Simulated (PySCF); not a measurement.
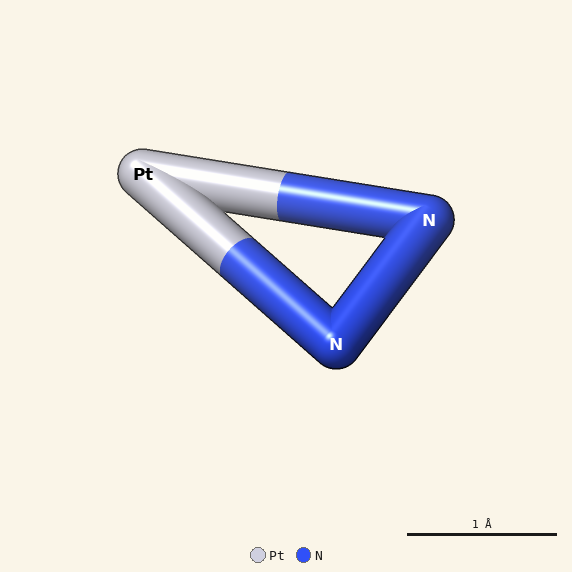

Stick drawing of a structure. Every bond is drawn as one stick, whatever its order.

The species is neutral and a spin singlet. The geometry was computed by an optimisation with PBE0/def2-TZVP with core potentials.

Question: Give the formula.

Answer: PtN2, 3 atoms: 1 platinum and 2 nitrogen.

Question: Count the bonded pairs by element.

Answer: 2 N–Pt, 1 N–N. Sticks follow a distance rule.

Question: Give the symmetry (Schoenflies symbol).

Answer: C2v.

More results for the same structure follow; atom numbers are the same in all pictures, views and colours differ.

**Geometry**

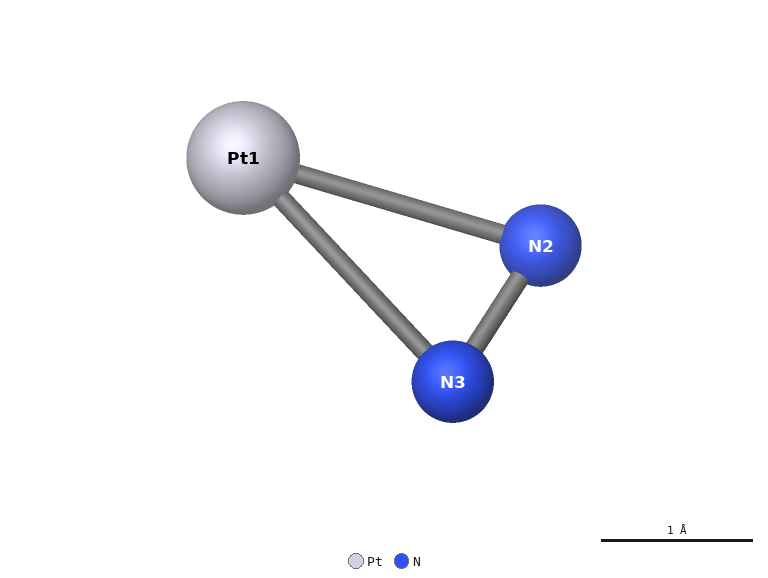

The atoms are numbered.

Give these bond angles: N2–Pt1–N3, Pt1–N2–N3.

```
    angle  degrees
N2–Pt1–N3     32.1
Pt1–N2–N3     74.0
```

**Dipole moment**

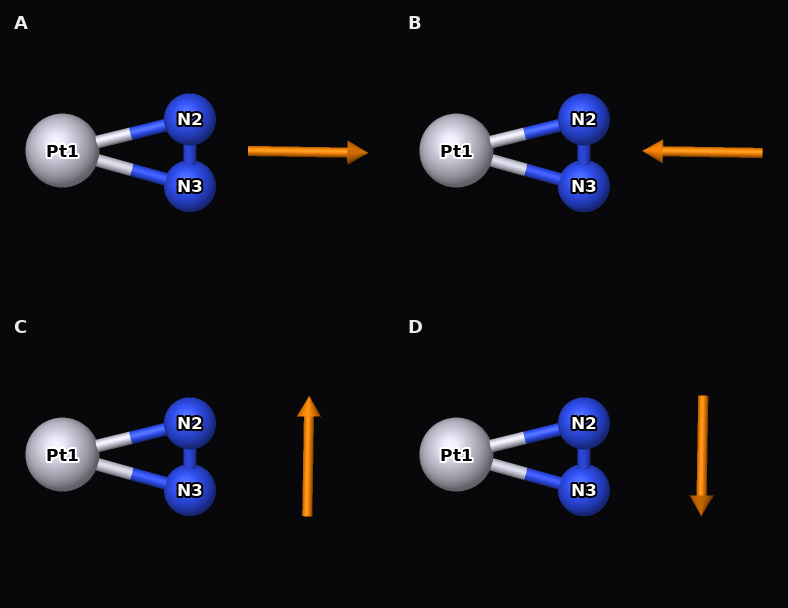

The same molecule four times, each with an arrow. Properties computed with RKS-based PBE0, Pt def2-TZVP with ECP60, N def2-TZVP; scalar-relativistic core potentials; density fitting (PySCF 2.14.0).

Question: Which arrow points along the dipole moment, from the negative to the positive end?

Answer: B. The dipole moment is 1.89 D; it points from the side of N2, N3 to the side of Pt1 (the outermost atoms at the two ends).

**Vibrations**

Harmonic vibrations computed with RKS-based PBE0, Pt def2-TZVP with ECP60, N def2-TZVP; scalar-relativistic core potentials; density fitting (PySCF 2.14.0) at a stationary point of the same level.

Question: How many vibrational modes are there, and where do they lie?

Answer: 3 modes: 308, 402, 2065 cm⁻¹.

**Bond orders**

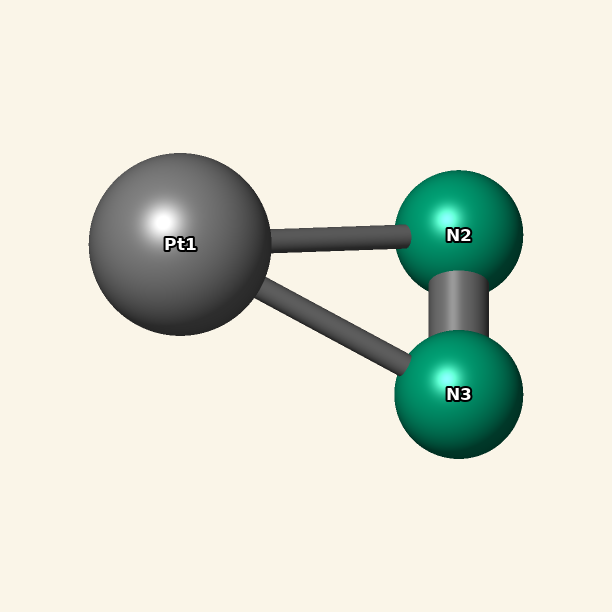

The thickness of each stick grows with its Mayer bond order. Method: PBE0/def2-TZVP, core potentials on Pt (PySCF 2.14.0).

List the Mayer bond orders of Pt1–N2, N2–N3 (one bond of each equivalent set).

| bond | Mayer order | length (Å) |
| --- | --- | --- |
| Pt1–N2 | 0.67 | 2.061 |
| N2–N3 | 2.20 | 1.138 |

The search tried a few shapes and spins; others may lie lower.

The PySCF run behind this (3 atoms in its input) needed 8.6 s (wall time) on 4 threads (processor not recorded).
